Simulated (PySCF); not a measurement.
**Geometry relaxation, with input and output: CH11N3Si3**

CH11N3Si3, SMILES C[SiH]1N[SiH2]N[SiH2]N1, computed with PBE0-D3(BJ)/def2-SVP geometry optimisation, gas phase (PySCF 2.14.0).

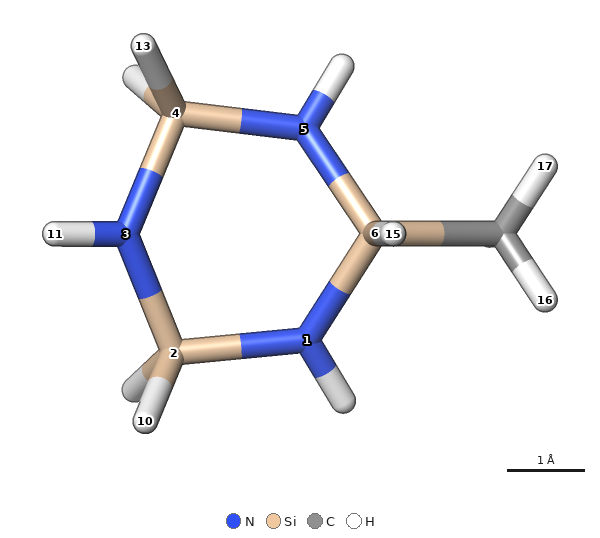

**Figure 1.** The input geometry (stick view, seen on its broad side; atoms are numbered from 1 in the order of the input). Bond lengths as drawn: C–H 1.07 to 1.08 Å, C–Si 1.91 Å, H–N 0.98 to 1.00 Å, H–Si 1.45 to 1.48 Å and N–Si 1.70 to 1.77 Å.

**Results in brief**

```csv
quantity,value
outcome,converged
total energy,−1076.614786 hartree
dipole moment,1.36 D
point group,Cs
hardware,"1 CPU thread, shared host"
wall time,4 min
peak memory,0.83 GiB
```

**Input**
```
{"job": {"xc": "PBE0", "basis": "def2-SVP", "d3": "d3bj", "grid": 2, "kind": "geom", "shake": 0.01}, "charge": 0, "multiplicity": 1}
N     -0.650022    -1.246871     0.114590
Si    -2.162998    -0.354892     0.053959
N     -1.769934     1.316582     0.209066
Si    -0.289401     2.144487    -0.299906
N      0.957476     0.987335    -0.216118
Si     0.875275    -0.568677     0.515359
C      2.250784    -1.679837    -0.195406
H     -0.721732    -2.210050    -0.024111
H     -2.816264    -0.652391    -1.205164
H     -3.033768    -0.680806     1.202183
H     -2.532213     1.917222     0.451301
H     -0.399562     2.618787    -1.680191
H     -0.156708     3.272549     0.626598
H      1.842009     1.313611    -0.517901
H      1.016062    -0.479031     1.984154
H      2.193039    -2.656673     0.244811
H      3.222459    -1.260791     0.029972
H      2.156722    -1.774911    -1.267282
```

The first line tells a small driver script what to run in PySCF; the rest is the geometry in Å.

Launch command:
```bash
OMP_NUM_THREADS=1 python <driver script> task.json out
```

**Log**
```
step   0  E = -1076.60309281  max force = 0.041857
step   1  E = -1076.61278563  max force = 0.007328
step   2  E = -1076.61351693  max force = 0.002731
step   3  E = -1076.61370649  max force = 0.001458
step   4  E = -1076.61382790  max force = 0.001502
step   5  E = -1076.61410642  max force = 0.002323
step   6  E = -1076.61431515  max force = 0.002037
step   7  E = -1076.61449468  max force = 0.001269
step   8  E = -1076.61458744  max force = 0.001265
step   9  E = -1076.61463557  max force = 0.001282
step  10  E = -1076.61469184  max force = 0.000947
step  11  E = -1076.61473043  max force = 0.000758
step  12  E = -1076.61475914  max force = 0.000634
step  13  E = -1076.61477629  max force = 0.000575
step  14  E = -1076.61478556  max force = 0.000414
optimisation converged
```

**Trajectory as extended XYZ (Å, eV, eV/Å), 12 of the 15 frames kept, from step=0 to step=14**
```
18
Properties=species:S:1:pos:R:3:forces:R:3 step=0 energy=-29295.86235
N    -0.6500   -1.2469    0.1146   -0.9464   2.1524   0.1248
Si   -2.1630   -0.3549    0.0540    1.0710  -0.1096   0.5749
N    -1.7699    1.3166    0.2091    1.3484   0.0202  -0.4537
Si   -0.2894    2.1445   -0.2999   -1.5120  -0.6072   0.3722
N     0.9575    0.9873   -0.2161   -0.4840  -0.1477   0.2869
Si    0.8753   -0.5687    0.5154    0.7943  -0.9039  -0.2659
C     2.2508   -1.6798   -0.1954   -0.8624   1.1241   0.4658
H    -0.7217   -2.2100   -0.0241   -0.0323  -2.0132  -0.3185
H    -2.8163   -0.6524   -1.2052   -0.5977  -0.3628  -0.7367
H    -3.0338   -0.6808    1.2022   -0.4362  -0.1871   0.1468
H    -2.5322    1.9172    0.4513   -0.5070   0.4537   0.3213
H    -0.3996    2.6188   -1.6802    0.0692   0.4475  -0.5814
H    -0.1567    3.2725    0.6266    0.1639   0.6040   0.2320
H     1.8420    1.3136   -0.5179    1.2148   0.2501  -0.4172
H     1.0161   -0.4790    1.9842    0.1752   0.0441   0.3785
H     2.1930   -2.6567    0.2448    0.0049  -0.9429   0.4298
H     3.2225   -1.2608    0.0300    0.6574   0.2030   0.1576
H     2.1567   -1.7749   -1.2673   -0.1211  -0.0248  -0.7172
18
Properties=species:S:1:pos:R:3:forces:R:3 step=1 energy=-29296.12610
N    -0.7005   -1.2523    0.1566    0.0086  -0.2115   0.0156
Si   -2.2043   -0.4054    0.0554   -0.1365   0.0043  -0.0075
N    -1.7770    1.2746    0.1988   -0.3768   0.0637   0.0588
Si   -0.3550    2.1263   -0.3019    0.2435   0.2684  -0.0216
N     0.9444    0.9973   -0.1268    0.1265   0.0380  -0.1448
Si    0.8578   -0.5927    0.5793    0.0687   0.1027   0.2353
C     2.2341   -1.6760   -0.0800   -0.0498  -0.0633  -0.1356
H    -0.7310   -2.2523   -0.0171    0.0322  -0.0290  -0.0360
H    -2.9190   -0.7768   -1.2108    0.1114   0.0170  -0.0754
H    -3.2094   -0.7322    1.1277    0.1500   0.1036   0.0469
H    -2.5141    1.8628    0.5828    0.0919  -0.0400   0.0189
H    -0.3806    2.6714   -1.7032   -0.0241  -0.1455  -0.0070
H    -0.2001    3.3532    0.5544   -0.1220  -0.0933   0.0551
H     1.8480    1.2884   -0.4901   -0.0101  -0.0559   0.0020
H     1.0279   -0.5060    2.0700   -0.0598  -0.0296  -0.0516
H     2.1946   -2.6845    0.3657   -0.0155   0.0531  -0.0041
H     3.2267   -1.2572    0.1548   -0.0603   0.0227   0.0186
H     2.1540   -1.7810   -1.1747    0.0221  -0.0056   0.0324
18
Properties=species:S:1:pos:R:3:forces:R:3 step=3 energy=-29296.15116
N    -0.6956   -1.2638    0.1572   -0.0198  -0.0081   0.0500
Si   -2.1942   -0.4018    0.0500   -0.0055  -0.0048  -0.0150
N    -1.7779    1.2796    0.2012    0.0155   0.0023  -0.0750
Si   -0.3463    2.1304   -0.3025   -0.0324  -0.0172   0.0004
N     0.9546    0.9994   -0.1289    0.0027   0.0381   0.0317
Si    0.8526   -0.5857    0.5935   -0.0130  -0.0145  -0.0172
C     2.2166   -1.6711   -0.0835    0.0115   0.0082   0.0158
H    -0.7150   -2.2612   -0.0333    0.0157   0.0100  -0.0412
H    -2.8753   -0.7678   -1.2361    0.0065  -0.0076   0.0077
H    -3.1733   -0.7003    1.1456   -0.0160   0.0032  -0.0004
H    -2.5019    1.8637    0.6082    0.0153   0.0042   0.0727
H    -0.3809    2.6245   -1.7184    0.0202   0.0011  -0.0037
H    -0.2441    3.3483    0.5661   -0.0035   0.0045  -0.0002
H     1.8598    1.2694   -0.5016    0.0013  -0.0247  -0.0319
H     1.0009   -0.5069    2.0820   -0.0043   0.0121   0.0063
H     2.1722   -2.6783    0.3601    0.0038  -0.0084   0.0030
H     3.2062   -1.2521    0.1587    0.0103  -0.0062   0.0002
H     2.1382   -1.7687   -1.1772   -0.0082   0.0078  -0.0032
18
Properties=species:S:1:pos:R:3:forces:R:3 step=4 energy=-29296.15446
N    -0.6981   -1.2657    0.1542   -0.0120   0.0080   0.0537
Si   -2.1960   -0.4013    0.0465    0.0446   0.0017   0.0059
N    -1.7753    1.2789    0.2024    0.0267   0.0165  -0.0773
Si   -0.3447    2.1308   -0.3055   -0.0474  -0.0666   0.0046
N     0.9556    0.9988   -0.1338    0.0114   0.0221   0.0597
Si    0.8477   -0.5836    0.5957   -0.0198  -0.0163  -0.0485
C     2.2144   -1.6688   -0.0778    0.0128   0.0134   0.0495
H    -0.7110   -2.2598   -0.0524    0.0088   0.0051  -0.0427
H    -2.8702   -0.7644   -1.2433   -0.0159  -0.0112   0.0137
H    -3.1716   -0.6941    1.1464   -0.0338  -0.0060  -0.0197
H    -2.4856    1.8597    0.6373    0.0147  -0.0035   0.0640
H    -0.3766    2.6161   -1.7240    0.0118   0.0264   0.0012
H    -0.2500    3.3456    0.5671    0.0078   0.0223  -0.0131
H     1.8597    1.2567   -0.5174   -0.0067  -0.0130  -0.0366
H     0.9879   -0.5003    2.0843   -0.0022   0.0149   0.0073
H     2.1695   -2.6761    0.3659    0.0016  -0.0097  -0.0059
H     3.2038   -1.2503    0.1669    0.0028  -0.0048  -0.0054
H     2.1369   -1.7645   -1.1715   -0.0051   0.0008  -0.0106
18
Properties=species:S:1:pos:R:3:forces:R:3 step=5 energy=-29296.16205
N    -0.7053   -1.2715    0.1406    0.0033   0.0178   0.0573
Si   -2.1999   -0.3992    0.0360    0.1135   0.0113   0.0433
N    -1.7653    1.2765    0.2109    0.0299   0.0326  -0.0590
Si   -0.3408    2.1307   -0.3145   -0.0444  -0.1195   0.0119
N     0.9587    0.9965   -0.1524    0.0322  -0.0129   0.1032
Si    0.8323   -0.5771    0.5974   -0.0135  -0.0135  -0.0890
C     2.2096   -1.6647   -0.0534    0.0045   0.0135   0.0894
H    -0.6990   -2.2522   -0.1214   -0.0071  -0.0017  -0.0422
H    -2.8628   -0.7498   -1.2613   -0.0475  -0.0105   0.0147
H    -3.1742   -0.6824    1.1394   -0.0517  -0.0197  -0.0451
H    -2.4262    1.8400    0.7369    0.0033  -0.0147   0.0294
H    -0.3730    2.6027   -1.7366   -0.0129   0.0575   0.0090
H    -0.2567    3.3408    0.5643    0.0271   0.0427  -0.0332
H     1.8544    1.2185   -0.5758   -0.0219   0.0152  -0.0433
H     0.9457   -0.4741    2.0863   -0.0059   0.0194   0.0044
H     2.1618   -2.6711    0.3921   -0.0062  -0.0067  -0.0198
H     3.1970   -1.2458    0.1999   -0.0100   0.0033  -0.0134
H     2.1402   -1.7600   -1.1475    0.0073  -0.0141  -0.0175
18
Properties=species:S:1:pos:R:3:forces:R:3 step=6 energy=-29296.16772
N    -0.7109   -1.2773    0.1236    0.0132   0.0077   0.0539
Si   -2.2012   -0.3965    0.0275    0.1017   0.0074   0.0470
N    -1.7548    1.2745    0.2250    0.0269   0.0251  -0.0202
Si   -0.3382    2.1295   -0.3210   -0.0203  -0.0933   0.0105
N     0.9622    0.9945   -0.1732    0.0411  -0.0323   0.1047
Si    0.8184   -0.5711    0.5933    0.0032  -0.0088  -0.0893
C     2.2070   -1.6640   -0.0249   -0.0044   0.0086   0.0778
H    -0.6886   -2.2410   -0.1941   -0.0157  -0.0011  -0.0356
H    -2.8616   -0.7289   -1.2751   -0.0467  -0.0014   0.0076
H    -3.1816   -0.6796    1.1253   -0.0388  -0.0224  -0.0424
H    -2.3639    1.8134    0.8331   -0.0138  -0.0101  -0.0060
H    -0.3836    2.5998   -1.7429   -0.0279   0.0502   0.0098
H    -0.2503    3.3397    0.5575    0.0314   0.0356  -0.0330
H     1.8439    1.1861   -0.6387   -0.0278   0.0285  -0.0396
H     0.9035   -0.4443    2.0817   -0.0131   0.0187  -0.0001
H     2.1533   -2.6681    0.4251   -0.0109  -0.0015  -0.0189
H     3.1907   -1.2430    0.2382   -0.0135   0.0081  -0.0129
H     2.1522   -1.7660   -1.1196    0.0152  -0.0189  -0.0133
18
Properties=species:S:1:pos:R:3:forces:R:3 step=8 energy=-29296.17513
N    -0.7141   -1.2855    0.0909    0.0150  -0.0215   0.0195
Si   -2.1966   -0.3914    0.0210   -0.0309  -0.0047  -0.0148
N    -1.7372    1.2716    0.2623    0.0202  -0.0182   0.0650
Si   -0.3360    2.1266   -0.3203    0.0137   0.0390  -0.0118
N     0.9695    0.9928   -0.2057    0.0209  -0.0161   0.0202
Si    0.8057   -0.5656    0.5724    0.0059   0.0086  -0.0079
C     2.2094   -1.6717    0.0211   -0.0025  -0.0032  -0.0149
H    -0.6807   -2.2202   -0.3039   -0.0080   0.0096  -0.0170
H    -2.8694   -0.6765   -1.2875    0.0067   0.0056  -0.0070
H    -3.1944   -0.7011    1.0955    0.0148   0.0007   0.0079
H    -2.2927    1.7753    0.9470   -0.0217   0.0115  -0.0365
H    -0.4361    2.6093   -1.7358   -0.0050  -0.0121  -0.0025
H    -0.2097    3.3451    0.5432   -0.0010  -0.0106   0.0059
H     1.8195    1.1601   -0.7350   -0.0143   0.0041  -0.0179
H     0.8437   -0.3990    2.0581   -0.0134   0.0031  -0.0036
H     2.1377   -2.6673    0.4865   -0.0049   0.0048   0.0059
H     3.1841   -1.2441    0.3040   -0.0023   0.0027   0.0040
H     2.1938   -1.8006   -1.0729    0.0067  -0.0032   0.0053
18
Properties=species:S:1:pos:R:3:forces:R:3 step=9 energy=-29296.17644
N    -0.7139   -1.2878    0.0801    0.0077  -0.0171   0.0087
Si   -2.1944   -0.3896    0.0205   -0.0509  -0.0049  -0.0267
N    -1.7310    1.2702    0.2772    0.0300  -0.0284   0.0659
Si   -0.3348    2.1261   -0.3168    0.0049   0.0485  -0.0181
N     0.9721    0.9923   -0.2137    0.0092   0.0032  -0.0003
Si    0.8038   -0.5652    0.5647   -0.0015   0.0060   0.0122
C     2.2111   -1.6747    0.0319    0.0033  -0.0038  -0.0246
H    -0.6809   -2.2142   -0.3337    0.0005   0.0107  -0.0139
H    -2.8701   -0.6572   -1.2907    0.0138   0.0019  -0.0050
H    -3.1932   -0.7105    1.0905    0.0170   0.0060   0.0157
H    -2.2852    1.7713    0.9647   -0.0197   0.0149  -0.0297
H    -0.4537    2.6082   -1.7312    0.0071  -0.0159  -0.0044
H    -0.1970    3.3463    0.5423   -0.0079  -0.0145   0.0137
H     1.8118    1.1569   -0.7597   -0.0073  -0.0105  -0.0121
H     0.8278   -0.3903    2.0495   -0.0076  -0.0003  -0.0023
H     2.1324   -2.6665    0.5038   -0.0002   0.0026   0.0088
H     3.1824   -1.2449    0.3226    0.0019  -0.0010   0.0065
H     2.2092   -1.8128   -1.0611   -0.0001   0.0023   0.0057
18
Properties=species:S:1:pos:R:3:forces:R:3 step=10 energy=-29296.17797
N    -0.7141   -1.2913    0.0631   -0.0061  -0.0058  -0.0003
Si   -2.1919   -0.3872    0.0197   -0.0455  -0.0030  -0.0284
N    -1.7196    1.2666    0.3007    0.0387  -0.0300   0.0487
Si   -0.3322    2.1257   -0.3111   -0.0094   0.0313  -0.0192
N     0.9760    0.9912   -0.2249   -0.0039   0.0283  -0.0124
Si    0.7998   -0.5646    0.5547   -0.0081  -0.0021   0.0228
C     2.2130   -1.6777    0.0473    0.0079  -0.0023  -0.0171
H    -0.6805   -2.2032   -0.3815    0.0117   0.0090  -0.0108
H    -2.8695   -0.6286   -1.2960    0.0108  -0.0045   0.0006
H    -3.1889   -0.7220    1.0865    0.0107   0.0084   0.0150
H    -2.2756    1.7669    0.9870   -0.0164   0.0161  -0.0178
H    -0.4741    2.6036   -1.7250    0.0163  -0.0077  -0.0030
H    -0.1824    3.3462    0.5449   -0.0105  -0.0110   0.0151
H     1.7999    1.1484   -0.7966    0.0010  -0.0257  -0.0061
H     0.8025   -0.3795    2.0378    0.0004  -0.0022  -0.0005
H     2.1246   -2.6643    0.5281    0.0048  -0.0014   0.0062
H     3.1792   -1.2451    0.3502    0.0047  -0.0038   0.0050
H     2.2304   -1.8275   -1.0440   -0.0073   0.0065   0.0022
18
Properties=species:S:1:pos:R:3:forces:R:3 step=11 energy=-29296.17902
N    -0.7145   -1.2934    0.0513   -0.0175   0.0017  -0.0016
Si   -2.1910   -0.3859    0.0193   -0.0153   0.0008  -0.0174
N    -1.7102    1.2630    0.3174    0.0323  -0.0205   0.0221
Si   -0.3294    2.1258   -0.3060   -0.0137  -0.0006  -0.0125
N     0.9789    0.9903   -0.2303   -0.0083   0.0390  -0.0085
Si    0.7965   -0.5647    0.5497   -0.0070  -0.0078   0.0193
C     2.2139   -1.6790    0.0564    0.0063  -0.0005   0.0005
H    -0.6791   -2.1936   -0.4162    0.0163   0.0063  -0.0093
H    -2.8687   -0.6109   -1.2991    0.0005  -0.0087   0.0048
H    -3.1848   -0.7280    1.0865    0.0012   0.0068   0.0069
H    -2.2744    1.7676    0.9937   -0.0109   0.0120  -0.0083
H    -0.4815    2.6000   -1.7202    0.0152   0.0053   0.0004
H    -0.1756    3.3448    0.5507   -0.0078  -0.0033   0.0093
H     1.7916    1.1390   -0.8199    0.0033  -0.0282  -0.0038
H     0.7855   -0.3753    2.0318    0.0042  -0.0015   0.0003
H     2.1202   -2.6629    0.5418    0.0060  -0.0035  -0.0004
H     3.1769   -1.2450    0.3676    0.0038  -0.0033   0.0003
H     2.2423   -1.8340   -1.0337   -0.0084   0.0059  -0.0021
18
Properties=species:S:1:pos:R:3:forces:R:3 step=13 energy=-29296.18027
N    -0.7156   -1.2945    0.0457   -0.0134  -0.0006   0.0060
Si   -2.1918   -0.3862    0.0192    0.0296   0.0048   0.0074
N    -1.7014    1.2587    0.3263   -0.0069   0.0062  -0.0182
Si   -0.3237    2.1267   -0.2981    0.0014  -0.0296   0.0049
N     0.9829    0.9897   -0.2237    0.0020   0.0143   0.0123
Si    0.7930   -0.5665    0.5541    0.0029  -0.0047  -0.0018
C     2.2125   -1.6786    0.0591   -0.0019  -0.0003   0.0169
H    -0.6726   -2.1810   -0.4464    0.0061   0.0017  -0.0071
H    -2.8696   -0.6095   -1.2993   -0.0108  -0.0052   0.0038
H    -3.1829   -0.7256    1.0898   -0.0062  -0.0004  -0.0052
H    -2.2877    1.7773    0.9730   -0.0012  -0.0002   0.0011
H    -0.4655    2.6040   -1.7124   -0.0003   0.0136   0.0040
H    -0.1782    3.3413    0.5660    0.0019   0.0048  -0.0025
H     1.7866    1.1210   -0.8295   -0.0026  -0.0056  -0.0056
H     0.7753   -0.3807    2.0360    0.0000   0.0013  -0.0004
H     2.1201   -2.6650    0.5401    0.0009  -0.0015  -0.0067
H     3.1752   -1.2456    0.3727   -0.0006   0.0009  -0.0053
H     2.2401   -1.8277   -1.0318   -0.0011   0.0003  -0.0037
18
Properties=species:S:1:pos:R:3:forces:R:3 step=14 energy=-29296.18052
N    -0.7159   -1.2946    0.0472   -0.0019  -0.0037   0.0076
Si   -2.1920   -0.3865    0.0186    0.0213   0.0026   0.0090
N    -1.7014    1.2588    0.3231   -0.0171   0.0116  -0.0194
Si   -0.3213    2.1271   -0.2952    0.0063  -0.0163   0.0076
N     0.9845    0.9898   -0.2177    0.0067  -0.0025   0.0140
Si    0.7925   -0.5676    0.5581    0.0036  -0.0007  -0.0071
C     2.2111   -1.6787    0.0580   -0.0023  -0.0007   0.0092
H    -0.6694   -2.1774   -0.4511   -0.0011   0.0010  -0.0055
H    -2.8707   -0.6157   -1.2984   -0.0062  -0.0008   0.0008
H    -3.1846   -0.7221    1.0892   -0.0018  -0.0019  -0.0031
H    -2.2931    1.7804    0.9626    0.0006  -0.0026   0.0006
H    -0.4550    2.6098   -1.7086   -0.0035   0.0065   0.0025
H    -0.1800    3.3403    0.5718    0.0033   0.0018  -0.0016
H     1.7864    1.1155   -0.8270   -0.0045   0.0038  -0.0058
H     0.7750   -0.3840    2.0401   -0.0024   0.0011  -0.0006
H     2.1207   -2.6674    0.5344   -0.0011   0.0002  -0.0035
H     3.1749   -1.2468    0.3695   -0.0011   0.0013  -0.0031
H     2.2348   -1.8230   -1.0338    0.0012  -0.0007  -0.0014
```

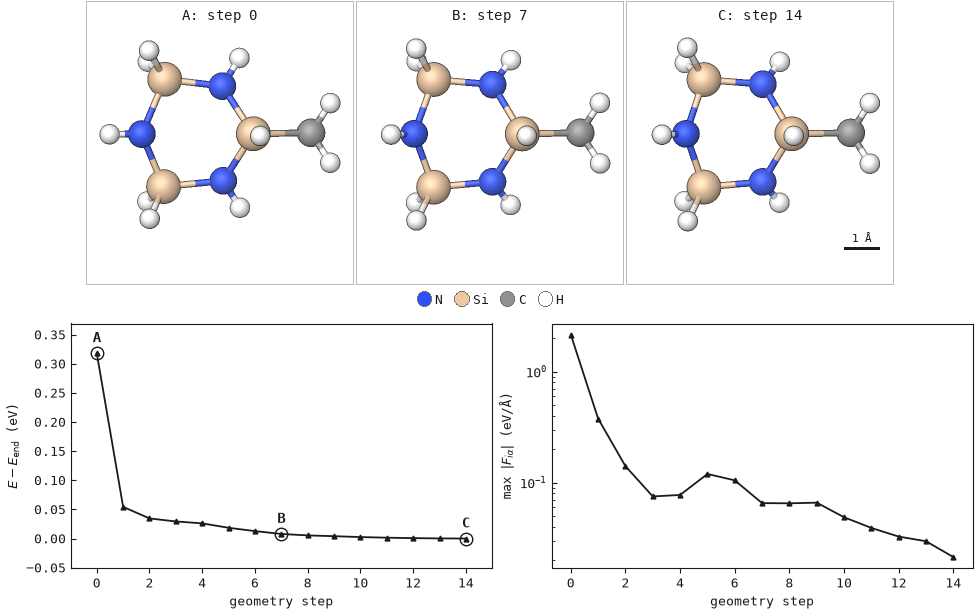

**Figure 2.** Frames of the relaxation (ball-and-stick view, seen at a tilt) above the curves, on which the letters mark them (steps are counted from 0).

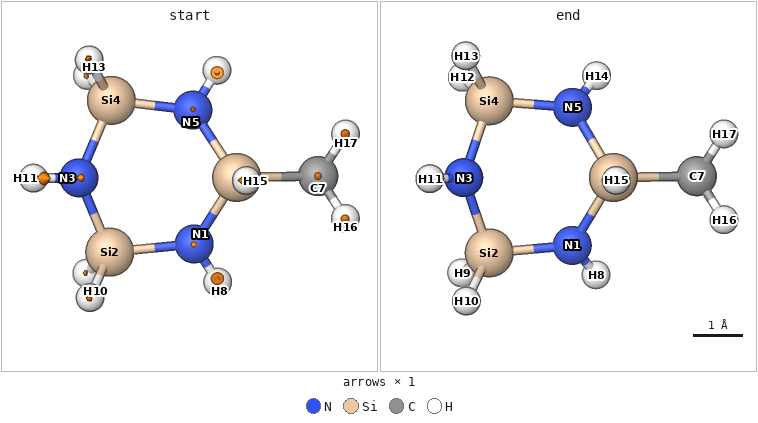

**Figure 3.** Before (left) and after (right) the relaxation, at one scale (ball-and-stick view, seen at a tilt). The orange arrows give the displacements, at true length. The atom that moves furthest after the best rigid fit is H11 (0.63 Å). By element the largest moves are H 0.63 Å, N 0.17 Å, C 0.14 Å, Si 0.05 Å. Distances before and after: Si2–H9 1.449 → 1.499 Å, N1–H8 0.976 → 1.015 Å, Si4–H12 1.464 → 1.499 Å, Si6–C7 1.906 → 1.870 Å. Among the angles that change: Si4–N5–Si6 126.9° → 121.4°, Si4–N5–H14 114.5° → 119.1°, H9–Si2–H10 111.4° → 107.1°. Over 14 geometry steps the energy falls by 0.318 eV. The largest force component goes from 2.2 to 0.021 eV/Å. (Atoms are counted from 1 in the order of the input.)

Hardware used: one thread of AMD EPYC 7R43. The machine was shared with other jobs.
